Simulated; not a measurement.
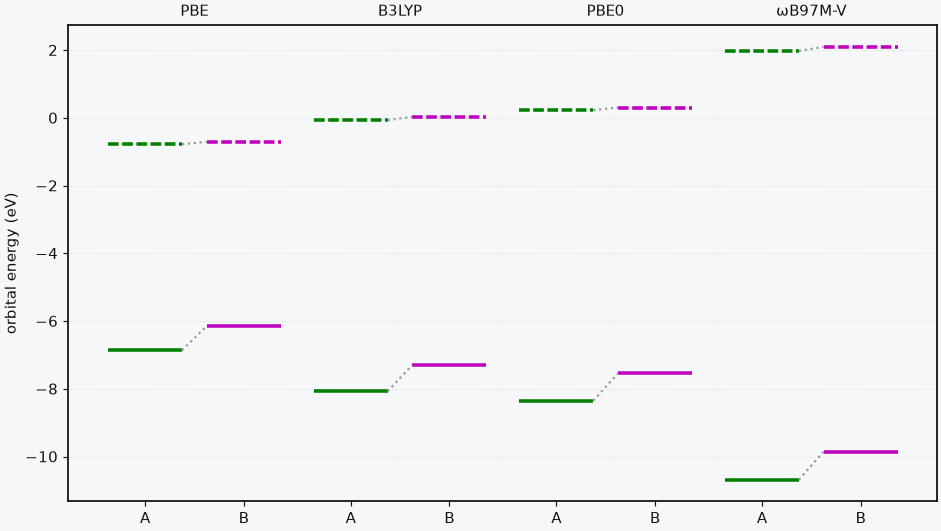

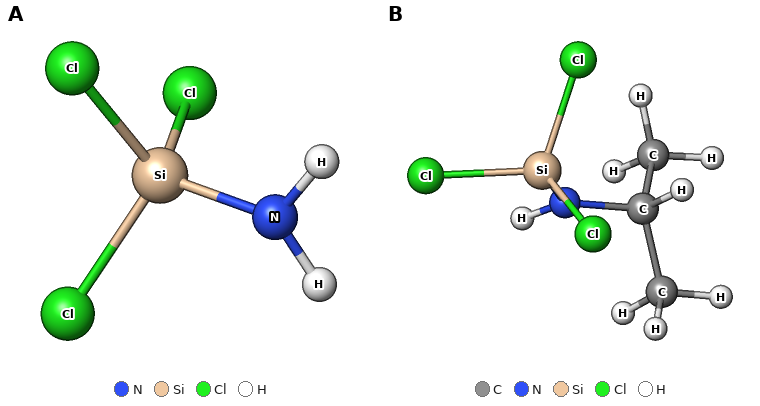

One change: A, SiNH₂Cl₃ (SMILES N[Si](Cl)(Cl)Cl), becomes B, C₃H₈Cl₃NSi (SMILES CC(C)N[Si](Cl)(Cl)Cl). H on N is replaced by C₃H₇. HOMO (solid) and LUMO (dashed) computed in def2-TZVPP at PBE0-D4/def2-TZVP geometries, both minima by their frequencies, gas phase. Empty levels above zero depend strongly on the basis.

Question: What does the change do to HOMO and LUMO?

Answer: PBE: the HOMO rises by 0.71 eV, the LUMO rises by 0.07 eV, and the separation goes from 6.08 to 5.45 eV. B3LYP: the HOMO rises by 0.78 eV, the LUMO rises by 0.10 eV, and the separation goes from 8.00 to 7.33 eV. PBE0: the HOMO rises by 0.81 eV, the LUMO rises by 0.08 eV, and the separation goes from 8.58 to 7.85 eV. ωB97M-V: the HOMO rises by 0.83 eV, the LUMO rises by 0.12 eV, and the separation goes from 12.66 to 11.95 eV.

Question: Do the functionals agree on the effect?

Answer: They agree on the direction for both levels; the HOMO shift lies between 0.71 and 0.83 eV and the LUMO shift between 0.07 and 0.12 eV, while the separations themselves differ by up to 6.6 eV between functionals.

Note: one conformer of each flexible molecule.
